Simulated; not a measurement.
# A thicker film of InP (110) from two thinner ones

In a field along its normal an insulating film takes a dipole p. Written as a length, p/(ε₀AE), it should grow by 1 − 1/ε for each ångström added.

**Method.** Plane waves with PAW datasets (the program's set soft_2), PBE; zincblende films relaxed at a bulk in-plane lattice constant near the measured one, then held in weak fields of both signs with a dipole correction (A is the cell's area, E the outer field).

```
     run  distance between the outer atoms (Å)  p/(ε₀AE) (Å)
 5 units                                 8.996        10.267
 8 units                                15.405        16.106
12 units                                23.918             ?
```

**Question.** What value belongs in the row marked “?”, and how far can the other rows tell?

Two rows fix a line: slope = (16.106 − 10.267) / (15.405 − 8.996) = 0.9111, intercept 2.0706. That slope means ε = 1/(1 − 0.9111) = 11.25. At 23.918 it gives 0.9111 × 23.918 + 2.0706 = 23.862 Å, beyond the rows fitted. Rounding of the rows alone allows about ±0.003 Å there; two rows can't show whether the line holds.

The run itself gives 23.887 Å: a miss of +0.025 Å, or 0.1 % of the value. The length is met to within 1 %, though ε is more sensitive than the length: the two thickest films give ε = 11.63.

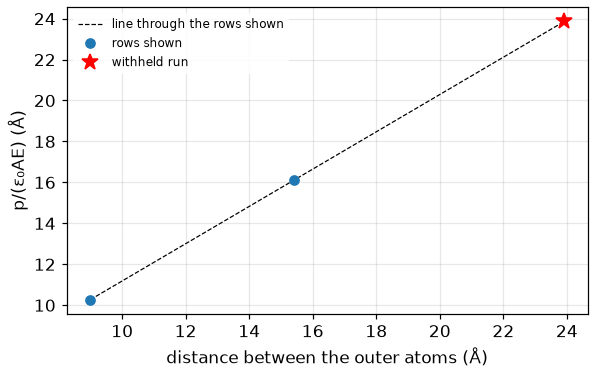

The fit and the withheld run.

Caveats: This is the electronic response alone. A unit is one step of the cut along the normal (a plane, a pair of planes or a cell), and the layers relax along it, away from their bulk spacing where the functional's lattice constant differs from the one held.

Measured cost of this study's runs, whether or not they are used above (PBE, InP), all on 8 threads of Arm Neoverse V2, shared host:

| run | atoms | k-mesh | cutoff | runs | wall time |
| --- | --- | --- | --- | --- | --- |
| relaxation of atoms | 10 | 8×6×1 | 420 eV | 3 | 25 to 48 s each |
| SCF | 10 | 8×6×1 | 420 eV | 3 | 12 to 15 s each |
| relaxation of atoms | 16 | 8×6×1 | 420 eV | 1 | 2 min |
| SCF | 16 | 8×6×1 | 420 eV | 3 | 31 to 35 s each |
| relaxation of atoms | 24 | 8×6×1 | 420 eV | 3 | 2.2 to 4.8 min each |
| SCF and DOS | 24 | 8×6×1 | 420 eV | 1 | 67 s |
| SCF | 24 | 8×6×1 | 420 eV | 2 | 73 to 75 s each |
| SCF and bands | 2 | 8×8×8 | 420 eV | 1 | 0.76 s |
| align-bands (post-processing) | 24 | – | – | 1 | 2 s |

[Logs are printed without paths, hosts, clocks, repeated set-up lines and the standing remarks that a program may print on its own settings, such as how far it seeks lower states.]
